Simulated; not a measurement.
# A low-energy model for TiS2 (1T sheet): bands, U and J, part 2 of 2

Wanted: the parameters of a Hubbard-Kanamori model for TiS2 (1T sheet).

Non-magnetic PBE, then constrained RPA, plane waves, PAW.

So far. Step 2 (PBE bands and orbital weights): The gap is indirect, with the least direct gap 0.36 eV higher. Step 3 (Constrained RPA: Ti t2g + anion p, bands v6 to c3 …): On the Ti t2g shell, screening brings the on-site interaction from 16.2 eV down to U = 5.43 eV.

## 4. Constrained RPA: Ti d + anion p, bands v6 to c5, 6×6×1 mesh, medium accuracy

Level of this step: constrained RPA on PBE, plane waves, PAW.

input.yaml reads:

```yaml
crystal:
  lattice:
    - [0.0, 2.41619581, 2.41619581]
    - [2.41619581, -2.41619581, 0.0]
    - [16.96351674, 16.96351674, -16.96351674]
  atoms:
    - { symbol: Ti, position: [0.0, 0.0, 0.3197713847] }
    - { symbol: S, position: [0.3333333333, 0.6666666667, 0.3680292444] }
    - { symbol: S, position: [0.6666666667, 0.3333333333, 0.2715135249] }
  periodic: [true, true, false]
kpoints:
  mp_grid: { grid: [12, 12, 1] }
hamiltonian:
  xc: pbe
scf:
  occupations: { method: gaussian, width: 0.08 }
  n_extra_bands: 19
  max_iter: 150
  lower_state_search: "off"
output:
  crpa:
    kmesh: [6, 6, 1]
    target_bands: [v6, c5]
    projections: [{ species: Ti, l: d, shell: 3 }, { species: S, l: p, shell: 3 }]
  local_orbitals:
    kmesh: [12, 12, 1]
    orbitals: [{ species: Ti, l: d, shell: 3 }, { species: S, l: p, shell: 3 }]
    window: { bands: [v6, c5] }
    seedname: lo
```

Started as:

```sh
> dft run input.yaml --threads 8 --pin off --max-ram 14745MiB --backend cpu --events-out ev --progress --plain --runs-dir out
```

Numbers of over 12 decimals in the logs are rounded to 6 here.

Log:

```text
[...]
Crystal: 3 atoms, lattice volume = 297.099 Å³
Basis set: ecut = 420 eV, 5811 PW (Γ)
Bands: 31, of which v1, the nominal top of the filled ones, is band 12 counted from 1 (11 counted from 0)
Symmetry: 12 space group operations
[...]
k-points: 19 of 144
[...]
SCF iter   1: F=—  HF=-4307.693261 eV  |F-HF|=—  |Δ(HF+E_count)|=         —  Δρ=1.58e-3  dr2=1.61e-2  ethr=1.77e-3  ⟨swp⟩=10.3  Hψ=4626  notcnv=0  defer=136
[...]
SCF iter   6: F=-4307.692666 eV  HF=-4307.692665 eV  |F-HF|=8.32e-8  |Δ(HF+E_count)|=   6.43e-7  Δρ=4.24e-6  dr2=2.61e-8  ethr=4.17e-10  ⟨swp⟩=18.1  Hψ=5734  notcnv=0
SCF 1 converged in 6 iterations: F = -4307.692666 eV  dr2 = 2.61e-8
[...]
cRPA screening: q 1/36
cRPA screening: q 2/36
cRPA screening: q 6/36 (q-point 3)
cRPA screening: q 10/36 (q-point 4)
cRPA screening: q 12/36 (q-point 8)
cRPA screening: q 14/36 (q-point 9)
cRPA screening: q 18/36 (q-point 10)
cRPA screening: q 22/36 (q-point 11)
cRPA screening: q 26/36 (q-point 12)
cRPA screening: q 28/36 (q-point 15)
cRPA screening: q 30/36 (q-point 16)
cRPA screening: q 34/36 (q-point 17)
cRPA screening: q 36/36 (q-point 22)
SCF converged after 6 iterations
Free energy (F): -4307.692666 eV
[...]
Internal energy: -4307.691033 eV  (E = F + TS)
E sigma→0 (E₀):  -4307.691849 eV
Entropy (-TS):   -0.001633 eV (-0.544 meV/atom)
Fermi energy:    -5.773668 eV
[...]
--- Band table (eV; the first three rows and the last of 19) ---
  k-point 0: bands = [... 8 lower, -8.5703, -7.1901, -5.7901, -5.7901, -5.3580, -5.3580, -4.7057, -2.1888, ... 15 higher]
  k-point 1: bands = [... 8 lower, -8.5414, -6.9874, -6.4826, -6.1840, -5.1867, -4.9795, -4.5502, -2.4828, ... 15 higher]
  k-point 2: bands = [... 8 lower, -8.4732, -7.5914, -6.7408, -6.6636, -5.2431, -4.5633, -4.2812, -2.9043, ... 15 higher]
  k-point 18: bands = [... 8 lower, -9.8089, -8.4206, -8.1821, -8.1821, -4.6907, -4.1991, -4.1991, -2.5973, ... 15 higher]
  the weakly bound empty levels are not read free of the cell's end (no_gap_told)
[...]
χ-basis size per q: N_G = 1055..1105
[...]
Site 0, 3D, 5 of 5 d orbitals (Wannier functions 1, 2, 3, 4, 5; wannier90's mr 1, 2, 3, 4, 5):
      screened: U = 9.8721 eV, U' = 8.8981 eV, J = 0.4721 eV
      screened, to within: U = 3.7e-2 eV, U' = 3.7e-2 eV, J = 6.4e-4 eV
      bare: V = 17.0358 eV, V' = 15.8373 eV, J = 0.5819 eV
    Site 1, 3P, 3 of 3 p orbitals (Wannier functions 6, 7, 8; wannier90's mr 1, 2, 3):
      screened: U = 7.2423 eV, U' = 6.3114 eV, J = 0.4670 eV
      screened, to within: U = 1.7e-2 eV, U' = 1.7e-2 eV, J = 7.7e-4 eV
      bare: V = 12.4444 eV, V' = 11.0737 eV, J = 0.6845 eV
    Site 2, 3P, 3 of 3 p orbitals (Wannier functions 9, 10, 11; wannier90's mr 1, 2, 3):
      screened: U = 7.2423 eV, U' = 6.3114 eV, J = 0.4670 eV
      screened, to within: U = 1.7e-2 eV, U' = 1.7e-2 eV, J = 7.7e-4 eV
      bare: V = 12.4444 eV, V' = 11.0737 eV, J = 0.6845 eV
[...]
```

Wall time 2.1 min (8 threads of Arm Neoverse V2, shared host); peak memory 2.9 GiB.

Numbers from this step:

- U: 9.872 eV
- U prime (inter-orbital): 8.898 eV
- J: 0.4721 eV
- bare V: 17.04 eV
- bare J: 0.5819 eV
- stated bound on U: 0.03638 eV
- U over bare V: 0.5795
- electrons in the window: 12
- head of the constrained inverse dielectric matrix: 0.8541
- least eigenvalue of the projection's overlap: 0.7351
- target functions: 11
- bands in the sums: 34
- r.m.s. miss of the model bands: 2.14e-4 eV
- width of the target bands: 9.158 eV
- weight of the projected orbitals in the window: 0.9498

On the Ti d shell, screening brings the on-site interaction from 17.0 eV down to U = 9.87 eV.

Kanamori averages over each shell's functions. Crpa shells, by row:

| site | element | shell | orbitals | U (eV) | U' (eV) | J (eV) | bare V (eV) | bare V' (eV) | bare J (eV) | bound on U (eV) |
| --- | --- | --- | --- | --- | --- | --- | --- | --- | --- | --- |
| 1 | Ti | 3D | 5 | 9.872 | 8.898 | 0.4721 | 17.04 | 15.84 | 0.5819 | 0.03638 |
| 2 | S | 3P | 3 | 7.242 | 6.311 | 0.467 | 12.44 | 11.07 | 0.6845 | 0.01688 |
| 3 | S | 3P | 3 | 7.242 | 6.311 | 0.467 | 12.44 | 11.07 | 0.6845 | 0.01688 |

Projected local orbitals of the target window. The electronic bands at the labelled points (eV, zero at the Fermi level; v1 is the highest filled band, c1 the lowest empty one):

| point | v4 | v3 | v2 | v1 | c1 | c2 | c3 | c4 |
| --- | --- | --- | --- | --- | --- | --- | --- | --- |
| Γ | -2.80 | -1.42 | -0.02 | -0.02 | 0.42 | 0.42 | 1.07 | 3.58 |
| M | -2.84 | -2.74 | -1.93 | -1.42 | 0.05 | 1.44 | 1.82 | 3.56 |
| K | -4.04 | -2.65 | -2.41 | -2.41 | 1.08 | 1.57 | 1.57 | 3.18 |
| Γ | -2.80 | -1.42 | -0.02 | -0.02 | 0.42 | 0.42 | 1.07 | 3.58 |

The same for Kohn-Sham, solved directly:

| point | v4 | v3 | v2 | v1 | c1 | c2 | c3 | c4 |
| --- | --- | --- | --- | --- | --- | --- | --- | --- |
| Γ | -2.80 | -1.42 | -0.02 | -0.02 | 0.42 | 0.42 | 1.07 | 3.58 |
| M | -2.84 | -2.74 | -1.93 | -1.42 | 0.05 | 1.44 | 1.82 | 3.56 |
| K | -4.04 | -2.65 | -2.41 | -2.41 | 1.08 | 1.57 | 1.57 | 3.18 |
| Γ | -2.80 | -1.42 | -0.02 | -0.02 | 0.42 | 0.42 | 1.07 | 3.58 |

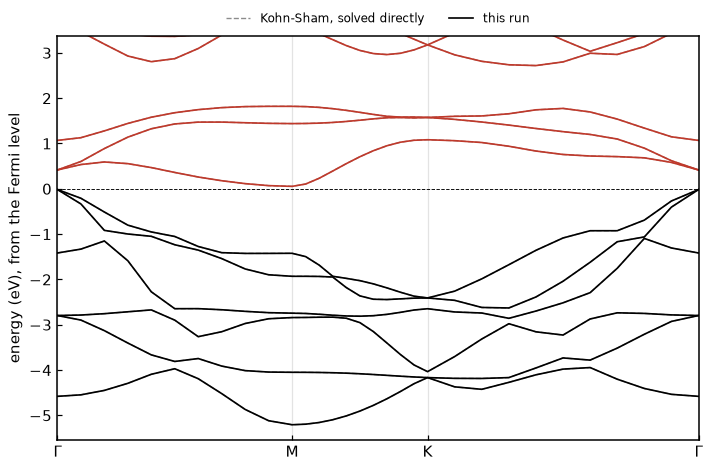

Electronic bands along the path; lines of filled and empty bands in two colours; dashed: Kohn-Sham, solved directly.

Onsite levels, by row:

```csv
orbital,level less Fermi level (eV)
Ti1 dz2,1.063
Ti1 dxz,0.4067
Ti1 dyz,0.4067
Ti1 dx2-y2,1.063
Ti1 dxy,0.4067
S2 pz,-1.717
S2 px,-1.717
S2 py,-1.717
S3 pz,-1.717
S3 px,-1.717
S3 py,-1.717
```

Largest distinct elements between sites. Hoppings, by row:

| from | to | cell | distance (Å) | t (eV) |
| --- | --- | --- | --- | --- |
| S2 pz | Ti1 dz2 | 1 1 0 | 2.429 | -1.65 |
| Ti1 dx2-y2 | S2 py | 0 -1 0 | 2.429 | -1.429 |
| Ti1 dyz | S2 py | -1 -1 0 | 2.429 | 0.8768 |
| Ti1 dz2 | S3 py | -1 0 0 | 2.429 | 0.8251 |
| S2 pz | S2 px | 1 1 0 | 3.417 | 0.5014 |
| S2 px | S3 pz | 0 0 0 | 3.455 | -0.4469 |
| Ti1 dxy | Ti1 dxy | 0 -1 0 | 3.417 | -0.4078 |
| S3 py | S3 px | 0 1 0 | 3.417 | -0.3178 |
| S3 px | S2 px | 0 0 0 | 3.455 | 0.2889 |
| S3 px | S3 px | 0 1 0 | 3.417 | 0.2835 |
| Ti1 dx2-y2 | Ti1 dx2-y2 | 0 1 0 | 3.417 | -0.2823 |
| Ti1 dz2 | Ti1 dz2 | 1 1 0 | 3.417 | -0.2007 |

## 5. The windows together

Times are wall times on 8 threads of Arm Neoverse V2, shared host, good to a factor of about two.

```csv
target,bands,functions,width (eV),bare V (eV),U (eV),U′ (eV),J (eV),U/V,time
Ti t2g + anion p,v6–c3,9,7.03,16.16,5.43,4.49,0.46,0.34,93 s
Ti d + anion p,v6–c5,11,9.16,17.04,9.87,8.90,0.47,0.58,2.1 min
```

## 6. Summary of results

| Quantity | Value |
| --- | --- |
| Ti t2g + anion p | U 5.43 eV, U′ 4.49 eV, J 0.46 eV, bare V 16.2 eV |
| Ti d + anion p | U 9.87 eV, U′ 8.90 eV, J 0.47 eV, bare V 17.0 eV |
| method | constrained RPA on non-magnetic PBE, 6×6×1 mesh, static; search for lower states off |

In words: For Ti t2g + anion p, screening cuts the on-site interaction from 16.16 eV to 5.43 eV (34 %), while J goes only from 0.58 eV to 0.46 eV: the monopole is screened far more than the multipoles. U − 2J differs from U′ by +0.01 eV, so the Kanamori relation holds well. With the window Ti d + anion p U becomes 9.87 eV and the bare V 17.04 eV, so U/V goes from 0.34 to 0.58. The parent state is non-magnetic and the interaction static (zero frequency); U depends on the window and the orbitals, so it belongs to this model alone. A window that holds the anion p bands defines a model with explicit ligands; its U belongs to that model and is not the U of DFT+U.

[Paths, hosts, dates, memory and timing lines, banners, echoed tables and standing remarks are left out of the program output.]

[Logs are printed without paths, hosts, clocks, repeated set-up lines and the standing remarks that a program may print on its own settings, such as how far it seeks lower states.]

[Runs of the session that timed out or met a known fault of the program may be left out.]

[Hosts, paths, dates, database ids (printed as entryN), source tags and the programs' standing remarks are cut or masked in the printed files.]
